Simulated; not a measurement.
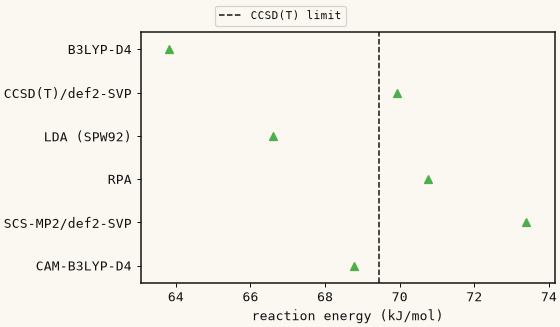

Electronic reaction energy of GaH₃Se ([GaH2][SeH]) + CH₅OSb ([CH3][SbH][OH]) → CH₆GaOSb ([CH3][Sb]([OH])[GaH2]) + H₂Se ([SeH2]) (SMILES in brackets) at several levels (functionals in def2-TZVPP unless a basis is named), isolated molecules at PBE0-D4 triple-zeta geometries, minima by their frequencies, no zero-point or thermal terms. The line is frozen-core CCSD(T) at the basis limit (MP2 extrapolated from triple and quadruple zeta, plus CCSD(T) less MP2 in a smaller set). RPA holds a correlation term that converges slowly with the basis, so part of the distance to the limit is basis error. The distance of CCSD(T)/def2-SVP and SCS-MP2/def2-SVP to the limit includes basis error. Core potentials past Kr.

Question: What do zero-point energy and temperature add?

Answer: Zero-point change −5.0 kJ/mol; at 298.15 K and 1 bar the CCSD(T) limit plus thermal terms gives an enthalpy of reaction of 68.8 and a free energy of 67.6 kJ/mol (harmonic PBE0-D4 modes, ideal gas).

Question: What range do the values span, the line included?

Answer: From 63.8 kJ/mol (B3LYP-D4) to 73.4 kJ/mol (SCS-MP2/def2-SVP).

Note: no scalar relativity up to krypton; outer-core shells are correlated without core-valence functions, which makes the correlated values less sure; spin-orbit coupling is left out, and with Sb it can shift these values.
